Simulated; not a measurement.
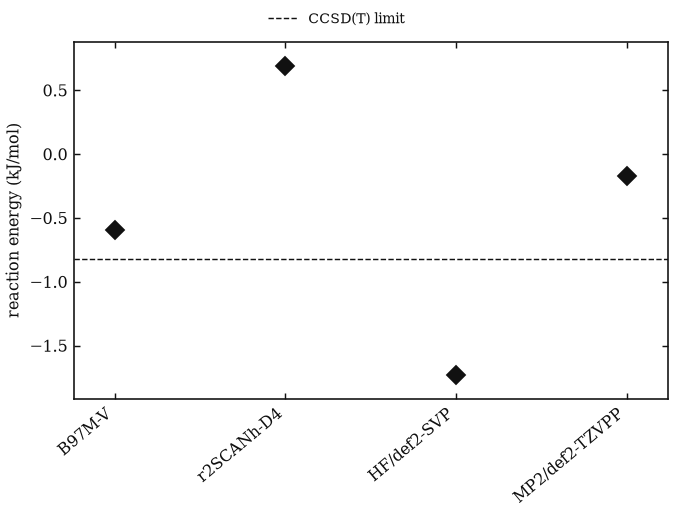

Electronic reaction energy of GeSiH₅OF (F[SiH2][O][GeH3]) + CH₄AlClO₂ (C[O][Al]([OH])[Cl]) → GeSiH₆O₂ (O[SiH2][O][GeH3]) + CH₃AlClFO (C[O][Al]([F])[Cl]) (SMILES in brackets) at several levels (functionals in def2-TZVPP unless a basis is named), isolated molecules at PBE0-D4 triple-zeta geometries, minima by their frequencies, no zero-point or thermal terms. The line is frozen-core CCSD(T) at the basis limit (MP2 extrapolated from triple and quadruple zeta, plus CCSD(T) less MP2 in a smaller set). The distance of HF/def2-SVP and MP2/def2-TZVPP to the limit includes basis error.

Question: What do zero-point energy and temperature add?

Answer: Zero-point change 0.4 kJ/mol; at 298.15 K and 1 bar the CCSD(T) limit plus thermal terms gives an enthalpy of reaction of −0.5 and a free energy of −0.1 kJ/mol (harmonic PBE0-D4 modes, ideal gas).

Question: What range do the values span, the line included?

Answer: From −1.7 kJ/mol (HF/def2-SVP) to 0.7 kJ/mol (r2SCANh-D4).

Note: no scalar relativity up to krypton; outer-core shells are correlated without core-valence functions, which makes the correlated values less sure; one conformer of each flexible molecule.
